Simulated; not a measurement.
P₂: single-point calculation

- system: P₂
- method: PBE/6-31G*, RKS, dispersion D3(BJ)-ATM

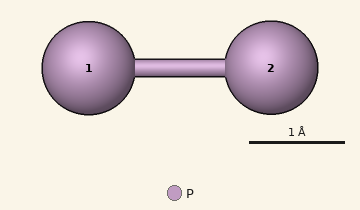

Figure 1. The structure (ball-and-stick view, seen at a tilt; atoms are numbered from 1 in the order of the input).

### Input
```yaml
crystal:
  periodic: [false, false, false]
  atoms:
    - {symbol: P, position_ang: [1.033400, 2.727660, 0.655530]}
    - {symbol: P, position_ang: [0.890530, 2.435110, 2.549360]}
basis:
  gaussian:
    orbitals: "6-31G*"
    ghost_atoms: [{symbol: C, position_ang: [-0.416500, -0.366350, -0.505930]}, {symbol: S, position_ang: [-0.773960, -2.095770, -0.949340]}, {symbol: H, position_ang: [-0.307500, -0.278910, 0.571250]}, {symbol: H, position_ang: [-1.267140, 0.218380, -0.840670]}, {symbol: H, position_ang: [0.483920, -0.035600, -1.015040]}, {symbol: H, position_ang: [0.357250, -2.604530, -0.465160]}]
hamiltonian: {xc: {name: PBE}, dispersion: d3bjatm}
```

Run on 1 thread of Intel Xeon @ 2.50GHz (Skylake/Cascade Lake), 189 GiB of memory available, shared host.

Command:
```bash
dft run job.yaml --threads 1 --pin off --max-ram 2610MiB --events-out events.jsonl --progress --plain --runs-dir runs
```

### The program's output
```
Functional definition: PBE
  name "PBE"
  parameter kappa = 0.804
  parameter beta = 0.06672455060314922
  exchange = pbe_x(kappa = kappa, mu = beta*pi^2/3)
  correlation = pbe_c(beta = beta)
838 factors; their error is unknown
mean field evaluation 1: about -18566.7868 eV, gradient 1.4e1 eV
mean field evaluation 2: about -18566.8386 eV, gradient 1.4e1 eV
mean field evaluation 4: about -18567.5433 eV, gradient 3.2e-1 eV
mean field evaluation 8: about -18567.5287 eV, gradient 1.1e-2 eV
mean field -18567.52872858 eV, -682.3440952524 hartree, gradient 5.1e-5 eV, S^2 0.000000; 0 other end points of the search recorded, 0 dependent functions left out
reference -18567.52875459 eV, -682.3440962080 hartree; 15, 15 occupied and 65, 65 virtual orbitals, 838 factors
Total energy: -18567.57190604 eV, -682.3456819945 hartree
```

### Results in brief

| quantity | value |
| --- | --- |
| outcome | converged |
| total energy | −682.345682 hartree |
| SCF energy | −682.344096 hartree |
| dispersion energy | −0.001586 hartree |
| basis functions | 80 |
| SCF solution under orbital rotations | stable |
| wall time | 2.2 s |
| peak memory | 0.12 GiB |
